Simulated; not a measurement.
# NbB2/AlN/Cd: conductance for both polarities, part 7 of 7

Aim: does the conductance of NbB2/AlN/Cd change when the barrier's polarity is reversed? The lower electrode is NbB2 AlB2(0001), the upper one Cd hcp(0001); the barrier is AlN wurtzite(0001) (whole bilayers). In the first transport cell, after relaxation, the nearest pair of electrode and barrier is Nb–N at 2.61 Å, at a slant, at the lower face and Cd–Al at 3.12 Å, at a slant, at the upper one. All share a net of side 3.12 Å, which strains the lower electrode by +0.3 %, the upper one by +3.0 % and the barrier by -0.3 %, against typed lattice constants near PBE's. The first steps treat the bulk electrodes alone.

PBE DFT, plane waves, PAW files (the session's first sound run).

So far, transmission at the Fermi level (a spin, zone mean): step 5 (the open system: T(E), polarity N face on the lower electrode, gap between the …) 7.7e-4; step 6 (conductance, polarity N face on the lower electrode, gap between the electrodes …) 7.7e-4; step 8 (T(E) of the junction, polarity Al face on the lower electrode, gap between the …) 0.00282; step 9 (conductance on a fine mesh, polarity Al face on the lower electrode, gap …) 0.00239.

### Step 11. A repeat with changed settings

This step: PBE DFT, plane waves, PAW files; ballistic transmission by layer matching between semi-infinite leads; changed: output.transmission.e_range = [-0.1, 0.1], output.transmission.de = 0.02.

System of this step: NbB2/AlN/Cd. The cell holds 35 atoms: 6 Nb, 10 B, 4 N, 4 Al and 11 Cd. Cell: a = 3.120 Å, b = 3.120 Å, c = 69.799 Å, α = 90.0°, β = 90.0°, γ = 120.0°. Regions: left electrode, 16 atoms (6 Nb and 10 B); barrier, 8 atoms (4 N and 4 Al); right electrode, 11 atoms (11 Cd). Vacuum lies along c.

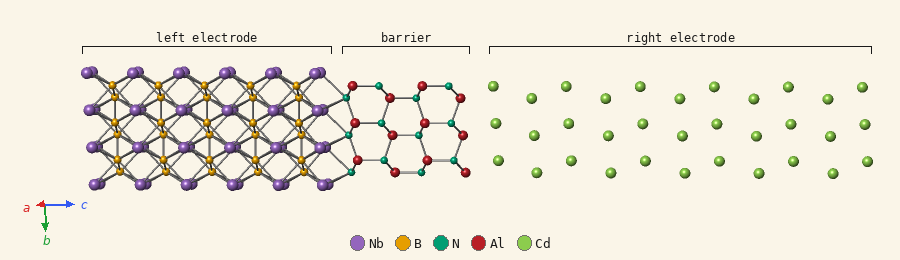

The cell of this step (niobium purple, boron orange, nitrogen teal, aluminium red, cadmium green). 1×3×1 cells are drawn. Some periodic images of atoms are drawn too.

This run repeats an earlier one, its twin (the spectrum run, 8 atomic planes between the electrodes, N face on the lower electrode), with two settings changed (output.transmission.e_range, output.transmission.de; files written aside). It is meant to test what the energy window and step decide. Where the input is shown as a difference, that is against the step before, not the twin.

File input.yaml:

```yaml
crystal:
  lattice:
    - [3.12, 0.0, 0.0]
    - [-1.56, 2.7019992598, 0.0]
    - [0.0, 0.0, 69.7988720238]
  atoms:
    - { symbol: Nb, position: [0.0, 0.0, 0.1002881536] }
    - { symbol: B, position: [0.33333333, 0.66666667, 0.1240770769] }
    - { symbol: B, position: [0.66666667, 0.33333333, 0.1240770769] }
    - { symbol: Nb, position: [0.0, 0.0, 0.1478660002] }
    - { symbol: B, position: [0.33333333, 0.66666667, 0.1716549235] }
    - { symbol: B, position: [0.66666667, 0.33333333, 0.1716549235] }
    - { symbol: Nb, position: [0.0, 0.0, 0.1954438468] }
    - { symbol: B, position: [0.33333333, 0.66666667, 0.2192327701] }
    - { symbol: B, position: [0.66666667, 0.33333333, 0.2192327701] }
    - { symbol: Nb, position: [0.0, 0.0, 0.2430216934] }
    - { symbol: B, position: [0.33333333, 0.66666667, 0.2668106167] }
    - { symbol: B, position: [0.66666667, 0.33333333, 0.2668106167] }
    - { symbol: Nb, position: [0.0, 0.0, 0.29059954] }
    - { symbol: B, position: [0.33333333, 0.66666667, 0.3143884633] }
    - { symbol: B, position: [0.66666667, 0.33333333, 0.3143884633] }
    - { symbol: Nb, position: [0.0, 0.0, 0.3362167647] }
    - { symbol: "N", position: [0.33333333, 0.66666667, 0.3633078838] }
    - { symbol: Al, position: [0.66666667, 0.33333333, 0.3724264733] }
    - { symbol: "N", position: [0.66666667, 0.33333333, 0.3996866958] }
    - { symbol: Al, position: [0.33333333, 0.66666667, 0.4084685385] }
    - { symbol: "N", position: [0.33333333, 0.66666667, 0.4357395548] }
    - { symbol: Al, position: [0.66666667, 0.33333333, 0.4445631389] }
    - { symbol: "N", position: [0.66666667, 0.33333333, 0.4719186543] }
    - { symbol: Al, position: [0.33333333, 0.66666667, 0.4813963396] }
    - { symbol: Cd, position: [0.66666667, 0.33333333, 0.5179722478] }
    - { symbol: Cd, position: [0.33333333, 0.66666667, 0.5550661606] }
    - { symbol: Cd, position: [0.66666667, 0.33333333, 0.5933601257] }
    - { symbol: Cd, position: [0.33333333, 0.66666667, 0.6316540908] }
    - { symbol: Cd, position: [0.66666667, 0.33333333, 0.6699480559] }
    - { symbol: Cd, position: [0.33333333, 0.66666667, 0.7082420209] }
    - { symbol: Cd, position: [0.66666667, 0.33333333, 0.746535986] }
    - { symbol: Cd, position: [0.33333333, 0.66666667, 0.7848299511] }
    - { symbol: Cd, position: [0.66666667, 0.33333333, 0.8231239162] }
    - { symbol: Cd, position: [0.33333333, 0.66666667, 0.8614178813] }
    - { symbol: Cd, position: [0.66666667, 0.33333333, 0.8997118464] }
kpoints:
  mp_grid: { grid: [12, 12, 1] }
scf:
  occupations: { method: fermi_dirac, width: 0.1 }
  max_iter: 150
hamiltonian:
  xc: pbe
output:
  transmission:
    kmesh: [12, 12]
    e_range: [-0.1, 0.1]
    de: 0.02
    leads: [[6, 9], [29, 31]]
  dos: { projected: true, e_range: [-6, 5], de: 0.05 }
  write_potential: true
  write_density: true
  volumetric_format: npy
```

Started as:

```bash
> dft run input.yaml --threads 4 --pin off --max-ram 10240MiB --backend cpu --events-out ev --progress --plain --runs-dir out
```

Numbers of over 12 decimals in the logs are rounded to 6 here.

Log:

```text
[...]
Crystal: 35 atoms, lattice volume = 588.421 Å³
Basis set: ecut = 420 eV, 11429 PW (Γ)
Bands: 216, of which v1, the nominal top of the filled ones, is band 180 counted from 1 (179 counted from 0)
Symmetry: 6 space group operations
[...]
k-points: 19 of 144 (time reversal used)
[...]
SCF iter   1: F=—  HF=-123377.250587 eV  |F-HF|=—  |Δ(HF+E_count)|=         —  Δρ=9.37e-3  dr2=1.90e2  ethr=1.77e-3  ⟨swp⟩=9.7  Hψ=18332  notcnv=0  defer=74
[...]
SCF iter  10: F=-123376.769463 eV  HF=-123376.769463 eV  |F-HF|=4.39e-8  |Δ(HF+E_count)|=   1.45e-8  Δρ=1.25e-6  dr2=5.70e-8  ethr=2.78e-11  ⟨swp⟩=15.7  Hψ=15822  notcnv=0
SCF 1 converged in 10 iterations: F = -123376.769463 eV  dr2 = 5.70e-8
[...]
transmission: 100 of 988 steps passed
transmission: 198 of 988 steps passed
[...]
transmission: 988 of 988 steps passed
[...]
SCF converged after 10 iterations
Free energy (F): -123376.769463 eV
[...]
Internal energy: -123376.384589 eV  (E = F + TS)
E sigma→0 (E₀):  -123376.577026 eV
Entropy (-TS):   -0.384874 eV (-10.996 meV/atom)
Fermi energy:    11.545876 eV
[...]
--- Band table (eV; the first three rows and the last of 19) ---
  k-point 0: bands = [... 176 lower, 10.2403, 10.2403, 10.5107, 10.6150, 10.6150, 10.8388, 10.8388, 11.0278, ... 32 higher]
  k-point 1: bands = [... 176 lower, 10.3759, 10.4010, 10.5238, 10.6646, 10.7942, 10.8263, 10.9778, 10.9953, ... 32 higher]
  k-point 2: bands = [... 176 lower, 10.1080, 10.5777, 10.9188, 10.9830, 11.0414, 11.1190, 11.2368, 11.4088, ... 32 higher]
  k-point 18: bands = [... 176 lower, 11.6193, 11.7385, 11.7808, 11.8270, 11.8391, 12.0232, 12.1504, 12.1880, ... 32 higher]
--- Transmission ---
  basis      : 73 plane waves across, 52 finite elements along
  points     : 19, standing for a mesh of 12 x 12
[...]
channels       : 1.326389e0 a spin
[...]
slowest decay  : 0.0582 /Å at (0.3333, 0.3333)
[...]
channels       : 1.006944e0 a spin
[...]
slowest decay  : 0.0104 /Å at (0.4167, 0.1667)
  junction   : crystal 0 to crystal 1, 16.71 to 46.12 Å
    transmission   : 7.691702e-4 a spin
[...]
```

Elapsed: 2.7 min, on 4 threads of Arm Neoverse V2, shared host; peak memory 4.3 GiB; 11 min of CPU time.

Numbers from this step:

- free energy: -123376.7695 eV
- Fermi energy: 11.55 eV
- transmission at the Fermi level (a spin, zone mean): 7.69e-4
- channels of the lower lead: 1.326
- channels of the upper lead: 1.007
- potential step in the lower lead: 31.5 meV
- potential step in the upper lead: 10.3 meV

One spin. Transmission, zone mean against energy, zero at the Fermi level:

| energy (eV) | transmission, zone mean |
| --- | --- |
| -0.1000 | 5.6e-4 |
| -0.0800 | 6.1e-4 |
| -0.0600 | 6.5e-4 |
| -0.0400 | 7.0e-4 |
| -0.0200 | 7.6e-4 |
| 0.0000 | 7.7e-4 |
| 0.0200 | 9.6e-4 |
| 0.0400 | 0.00106 |
| 0.0600 | 0.00121 |
| 0.0800 | 0.00133 |
| 0.1000 | 0.00145 |

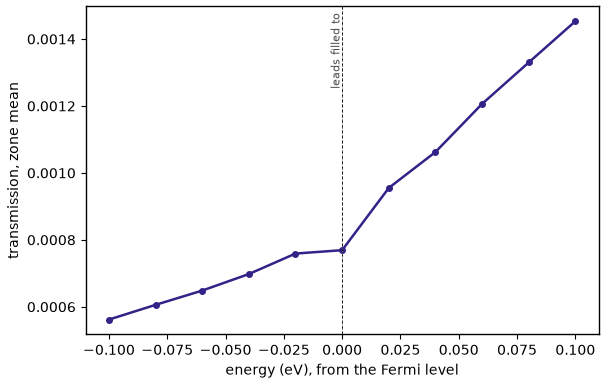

Transmission, zone mean, plotted against energy.

One spin. Open channels, zone mean against energy, zero at the Fermi level:

| energy (eV) | lower lead | upper lead |
| --- | --- | --- |
| -0.1000 | 1.24 | 0.951 |
| -0.0800 | 1.33 | 0.951 |
| -0.0600 | 1.33 | 0.951 |
| -0.0400 | 1.33 | 0.951 |
| -0.0200 | 1.24 | 0.965 |
| 0.0000 | 1.33 | 1.01 |
| 0.0200 | 1.33 | 1.09 |
| 0.0400 | 1.41 | 1.09 |
| 0.0600 | 1.52 | 1.09 |
| 0.0800 | 1.44 | 1.09 |
| 0.1000 | 1.35 | 1.09 |

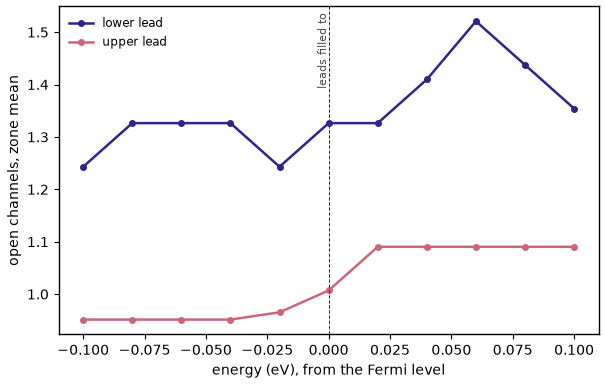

Open channels, zone mean, plotted against energy.

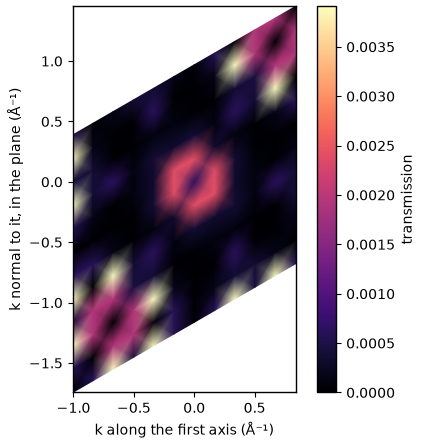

Transmission over k1 and k2. At -0.0000 eV from the Fermi level.

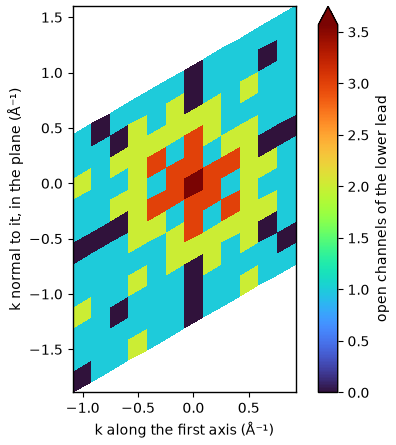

Open channels of the lower lead over k1 and k2. At -0.0000 eV from the Fermi level.

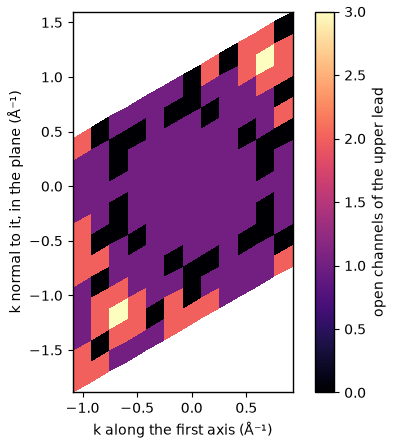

Open channels of the upper lead over k1 and k2. At -0.0000 eV from the Fermi level.

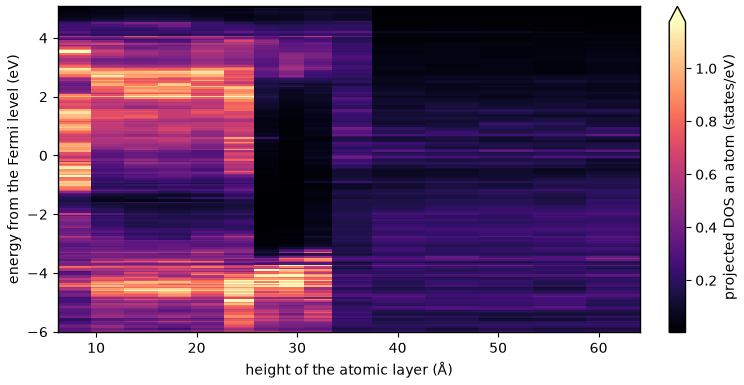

Projected DOS an atom over height of the atomic layer and energy from the Fermi level. Layers: Nb B2 Nb B2 Nb B2 Nb B2 Nb B2 Nb N Al N Al N Al N Al Cd Cd Cd Cd Cd Cd Cd Cd Cd Cd Cd; projections on atoms miss part of the total, and the computed bands can run out at the top of the range; a column is the mean of 2 neighbouring layers, the last of those left over.

The transmission at the Fermi level, both spins, is 0.00154 against 0.00154 in the twin: no change within 1 %.

### Step 12. Summary of results

| Property | Result |
| --- | --- |
| conductance, N face on the lower electrode | 6.6e11 S/m² |
| conductance, Al face on the lower electrode | 3.1e12 S/m² |

**Reading.** The two polarities differ in conductance by a factor of 4.7, the better conductor being «Al face on the lower electrode», a contrast that the error estimates leave in doubt. The polarity here is that of growth: the two cells are two junctions, and whether a field could switch one into the other isn't tested. The distance between the electrodes differs too: it is 12.69 against 13.06 Å. The program's largest error estimate on these conductances is 82 %, from the leads' potential steps, in the run that gave 3.1e12 S/m². In 2 of these 2 runs a lead's potential steps by more than 25 meV, which the program flags as too much. No spin-orbit coupling, phonons, disorder or image charges enter; the interfaces are ordered, one cell wide and lattice-matched by strain. Semilocal gaps are too small, which can bring a band edge of the barrier nearer to the Fermi level than it is.

[Logs are printed without paths, hosts, clocks, repeated set-up lines and the standing remarks that a program may print on its own settings, such as how far it seeks lower states.]

[Hosts, paths, dates, database ids (printed as entryN), source tags and the programs' standing remarks are cut or masked in the printed files.]
